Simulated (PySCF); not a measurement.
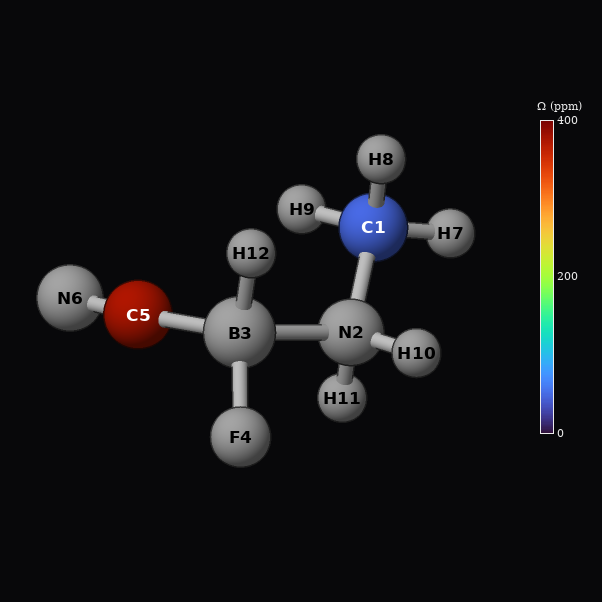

The C atoms are coloured by the span of their shielding tensor. The geometry was computed by an optimisation with PBE0-D3(BJ)/def2-SVP. No frequency run is at hand to confirm it as a minimum. Method: GIAO WP04/pcSseg-2 NMR shielding, non-relativistic, gas phase (PySCF 2.14.0). Principal shieldings σ11 ≤ σ22 ≤ σ33, span Ω = σ33 − σ11, skew κ = 3(σiso − σ22)/Ω.

> Which C atom has the most anisotropic shielding?

C5, with a span of 375 ppm.

Give the shielding tensors of the C atoms.

| atom | σ11 | σ22 | σ33 | σiso | Ω | κ |
| --- | --- | --- | --- | --- | --- | --- |
| C1 | 124.1 | 126.5 | 171.3 | 140.6 | 47.3 | 0.90 |
| C5 | −87.9 | −84.0 | 287.4 | 38.5 | 375.4 | 0.98 |

Shieldings and span in ppm.

Timing: the WP04/pcSseg-2 NMR shielding run behind this (12 atoms in its input) took 33 s (wall time) on one thread of Arm Neoverse V2, with a peak memory of 1.2 GiB. The host was shared, so the time is rough.
